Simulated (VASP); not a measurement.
# Where the states of sulfur lie on W(100)

One sulfur atom for every 4 surface atoms of W(100), relaxed over three sites of a slab four layers thick. A PBE calculation by VASP (a plane-wave cutoff of 320 eV and 4 × 4 × 1 k-points). The lines show the states on the sulfur atom, the grey areas the mean over the W atoms of the surface layer.

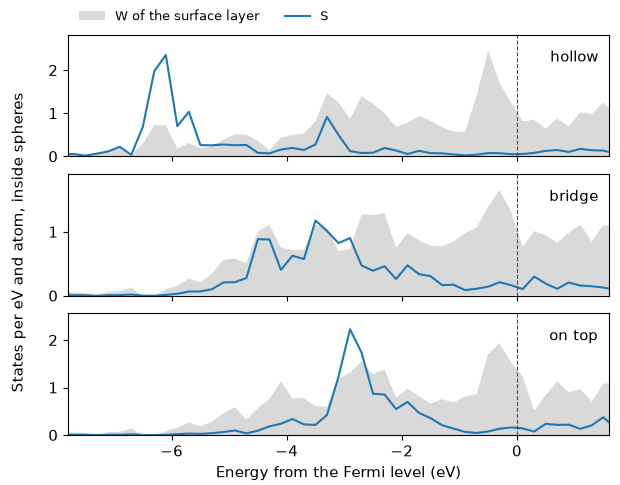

```
  site  energy above the lowest (eV)  shortest S–W distance (Å)  centre of the S states from −8 to 0 eV (eV)
hollow                          0.00                       2.51                                         −5.1
bridge                          1.04                       2.35                                         −3.2
on top                          1.83                       2.17                                         −2.7
```

Of these sites the hollow site has the lowest energy, 1.04 eV below the next, bridge. The centre of the sulfur states between −8 and 0 eV moves from −5.1 eV (hollow) to −2.7 eV (on top). Spin–orbit coupling is left out.

Measured cost of the runs behind these results (VASP, SCF, PBE, W16S, 17 atoms, k-mesh 4×4×1, cutoff 320 eV): 3 runs, 63 s to 1.7 min each, on 4 MPI ranks of Intel Xeon Platinum 8488C (Sapphire Rapids), shared host.
